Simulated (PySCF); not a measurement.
# doublet FLi+: levels of theory compared

We compute a comparison of 5 runs (RPA/STO-3G, RPA@PBE/STO-3G, NEVPT2(9,8)/STO-3G, ROCCSD(T)/STO-3G, UCCSD(T)/STO-3G) of doublet FLi+. The job is set up through a Python script.

The calculation is run with PySCF 2.14.0.

**1. The structure to begin with**

FLi+ has 2 atoms, charge +1, and is taken as a doublet. SMILES of the parent species: `[Li][F]`. The shape is that of a PBE0-D4/def2-TZVP optimisation. That shape belongs to the parent species and isn't relaxed for this state.

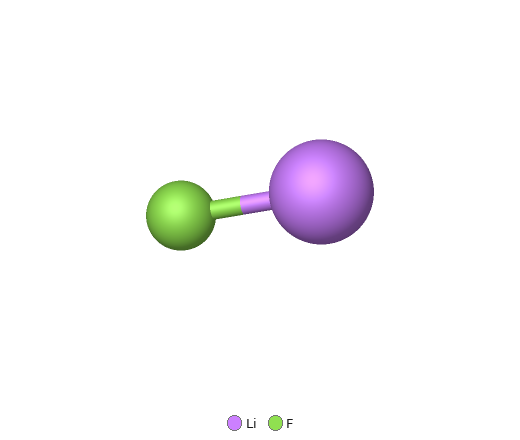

The structure, seen from a chosen angle (lithium purple, fluorine green).

**2. A single-point energy at RPA/STO-3G (run 1)**

File calc.py:

```python
from pyscf import gto, scf
from pyscf.gw.urpa import URPA

mol = gto.M(
    atom='''
Li    -1.255591     0.412659    -0.651861
F      1.255591    -0.412659     0.651861
''',
    charge=1,
    unit='bohr',
    spin=1,
    verbose=3,
    max_memory=1860,
    basis='sto-3g',
)

calc0 = scf.UHF(mol)
calc0.conv_tol = 1e-10
calc0.kernel()
if not calc0.converged:
    calc0 = calc0.newton().run(calc0.mo_coeff, calc0.mo_occ)

rpa = URPA(calc0, frozen=1)
rpa.kernel()
e_exx = calc0.e_tot
e_final = e_exx + rpa.e_corr
print('E(%s) = %.9f' % ('RPA', e_final))
```

Run with:

```sh
$ OMP_NUM_THREADS=1 python calc.py
```

The log of the run:

```text
converged SCF energy = -105.162079069355  <S^2> = 0.75097037  2S+1 = 2.0009701
E(URPA) = -105.188485296963  E_corr = -0.0128941144267878  E_hf = -105.175591182536
E(RPA) = -105.174973184
```

Wall time 1.3 s (1 thread of Intel Xeon Platinum 8259CL at 2.50GHz (Skylake/Cascade Lake), shared host); peak memory 0.12 GiB.

**3. A single-point energy at RPA@PBE/STO-3G (run 2)**

File calc.py:

```python
from pyscf import gto, dft
from pyscf.gw.urpa import URPA

mol = gto.M(
    atom='''
Li    -0.664430     0.218370    -0.344950
F      0.664430    -0.218370     0.344950
''',
    charge=1,
    basis='sto-3g',
    spin=1,
    verbose=4,
    max_memory=1860,
)

myscf = dft.UKS(mol, xc='pbe')
myscf.conv_tol = 1e-10
myscf.grids.level = 5
myscf.kernel()
if not myscf.converged:
    myscf = myscf.newton().run(myscf.mo_coeff, myscf.mo_occ)

rpa = URPA(myscf, frozen=1)
rpa.kernel()
e_exx = myscf.to_hf().energy_tot(myscf.make_rdm1())
e_final = e_exx + rpa.e_corr
print('E = %.10f Eh' % e_final)
```

Run with:

```sh
$ OMP_NUM_THREADS=1 python calc.py
```

The log of the run:

```text
PySCF version 2.14.0

[INPUT] num. atoms = 2
[INPUT] num. electrons = 11
[INPUT] charge = 1
[INPUT] spin (= nelec alpha-beta = 2S) = 1
[INPUT] symmetry False subgroup None
[INPUT] Mole.unit = angstrom
[INPUT] Symbol           X                Y                Z      unit          X                Y                Z       unit  Magmom
[INPUT]  1 Li    -0.664430000000   0.218370000000  -0.344950000000 AA   -1.255590728945   0.412659493821  -0.651861026669 Bohr   0.0
[INPUT]  2 F      0.664430000000  -0.218370000000   0.344950000000 AA    1.255590728945  -0.412659493821   0.651861026669 Bohr   0.0

nuclear repulsion = 9.16077000317183
number of shells = 6
number of NR pGTOs = 30
number of NR cGTOs = 10
basis = sto-3g
ecp = {}

[... 36 lines left out ...]
WARN: beta  nocc = 5  HOMO -0.400252530639925 >= LUMO -0.40025171905917
[... 46 lines left out ...]
converged SCF energy = -105.379854413136  <S^2> = 0.75060381  2S+1 = 2.0006037
[... 1 line left out ...]
******** <class 'pyscf.gw.urpa.URPA'> ********
nocc = (np.int64(5), np.int64(4)), nmo = (9, 9)
frozen orbitals 1
mem_avail = 1728.84  mem_blk = 0.00  auxlen = 73

******** <class 'pyscf.df.df.DF'> ********
auxbasis = auxmol.basis = {'Li': 'def2-svp-ri', 'F': 'def2-svp-ri'}
Lowest orbital energy difference: ( 3.4476e-01,  2.6568e-02)
E(URPA) = -105.212058202926  E_corr = -0.043113743021119  E_hf = -105.168944459905
E = -105.1986312018 Eh
```

Run time: 3.6 s. Hardware: 1 thread of Intel Xeon Platinum 8259CL at 2.50GHz (Skylake/Cascade Lake), shared host; peak memory 0.16 GiB.

Run 3 isn't shown in full; the table further down has it.

**4. A single-point energy at ROCCSD(T)/STO-3G (run 4)**

File input.py:

```python
from pyscf import gto, scf, cc

mol = gto.M(
    atom='Li -0.664430 0.218370 -0.344950; F 0.664430 -0.218370 0.344950',
    max_memory=1860,
    verbose=3,
    spin=1,
    basis='sto-3g',
    charge=1,
)

hf = scf.ROHF(mol)
hf.conv_tol = 1e-10
hf.kernel()
if not hf.converged:
    hf = hf.newton().run(hf.mo_coeff, hf.mo_occ)

mycc = cc.CCSD(hf, frozen=1)
mycc.kernel()
e_t = mycc.ccsd_t()
e_tot = mycc.e_tot + e_t
print('E(%s) = %.9f' % ('CCSD(T)', e_tot))
```

Run with:

```sh
$ OMP_NUM_THREADS=1 python input.py
```

The log of the run:

```text
converged SCF energy = -105.161660949306

WARN: RCCSD method does not support ROHF method. ROHF object is converted to UHF object and UCCSD method is called.

E(UCCSD) = -105.1674638998595  E_corr = -0.005802950553179423
UCCSD(T) correction = -0.000222913582605537
E(CCSD(T)) = -105.167686813
```

Wall time 1.3 s (1 thread of Intel Xeon Platinum 8259CL at 2.50GHz (Skylake/Cascade Lake), shared host); peak memory 0.12 GiB.

**5. A single-point energy at UCCSD(T)/STO-3G (run 5)**

File run.py:

```python
from pyscf import gto, scf, cc

mol = gto.M(
    atom=[
    ('Li', (-0.664430, 0.218370, -0.344950)),
    ('F', (0.664430, -0.218370, 0.344950)),
],
    verbose=3,
    max_memory=1860,
    charge=1,
    basis='sto-3g',
    spin=1,
)

mf = scf.UHF(mol)
mf.conv_tol = 1e-10
mf.kernel()
if not mf.converged:
    mf = mf.newton().run(mf.mo_coeff, mf.mo_occ)

mycc = cc.CCSD(mf, frozen=1)
mycc.kernel()
e_t = mycc.ccsd_t()
e_tot = mycc.e_tot + e_t
print('Final energy', e_tot)
```

Run with:

```sh
$ OMP_NUM_THREADS=1 python run.py
```

The log of the run:

```text
converged SCF energy = -105.162079060544  <S^2> = 0.75097037  2S+1 = 2.0009701
E(UCCSD) = -105.1674647086897  E_corr = -0.005385648145276136
UCCSD(T) correction = -0.000223279991408634
Final energy -105.16768798868115
```

Run time: 0.99 s. Hardware: 1 thread of Intel Xeon Platinum 8259CL at 2.50GHz (Skylake/Cascade Lake), shared host; peak memory 0.1 GiB.

**6. All runs side by side**

```
run               level  integration grid  energy (Eh)  HOMO energy (eV)  LUMO energy (eV)  correlation energy (mEh)  wall time
  1          RPA/STO-3G                 –  -105.174973            -23.70             -4.49                     -12.9      1.3 s
  2      RPA@PBE/STO-3G                 5  -105.198631            -15.49            -14.76                     -43.1      3.6 s
  3  NEVPT2(9,8)/STO-3G                 –  -105.167667                 –                 –                         –      2.8 s
  4    ROCCSD(T)/STO-3G                 –  -105.167687                 –                 –                      -6.0      1.3 s
  5     UCCSD(T)/STO-3G                 –  -105.167688            -23.70             -4.49                      -5.6     0.99 s
```

**7. Results**

| quantity | value |
| --- | --- |
| run 5: total energy | -105.16769 Eh |
| run 5: HOMO energy (Hartree–Fock orbitals) (highest over α and β) | -23.70 eV |
| run 5: LUMO energy (Hartree–Fock orbitals) (lowest over α and β) | -4.49 eV |
| run 5: correlation energy (1 core orbital frozen) | -5.6 mEh |
| run 5: (T) correction | -0.22 mEh |
| run 5: ⟨S²⟩ | 0.751 |
| run 5: T1 diagnostic | 0.005 |

All runs together took 10 s, the longest 3.6 s.
